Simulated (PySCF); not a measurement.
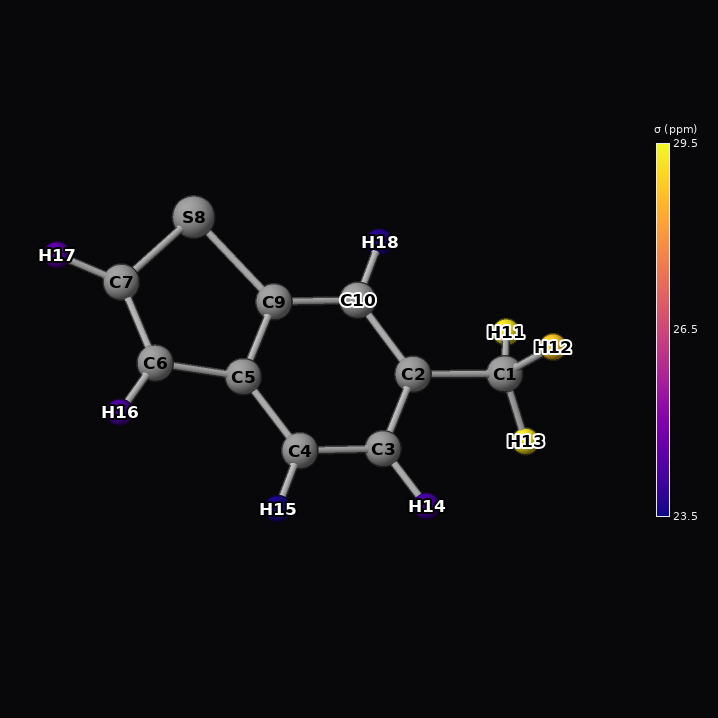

Atoms are coloured by their isotropic NMR shieldings (H only, the others grey). Computed geometry: GFN2-xTB optimisation. No frequency run is at hand to confirm it as a minimum. Properties computed with GIAO PBE0/pcSseg-1 NMR shielding, non-relativistic, gas phase (PySCF 2.14.0).

> Which H atom is the most shielded (lowest chemical shift)?

H13 (29.24 ppm).

> Which H atom is the least shielded (highest chemical shift)?

H15 (23.65 ppm).

> How wide is the range of H shifts?

5.59 ppm.

List the isotropic NMR shieldings of the H atoms.

| atom | σ (ppm) |
| --- | --- |
| H11 | 29.22 |
| H12 | 28.78 |
| H13 | 29.24 |
| H14 | 24.21 |
| H15 | 23.65 |
| H16 | 24.29 |
| H17 | 24.49 |
| H18 | 23.77 |

Time and hardware: the PBE0/pcSseg-1 NMR shielding run behind this (18 atoms in its input) took 34 s of wall time on one thread (processor not recorded).
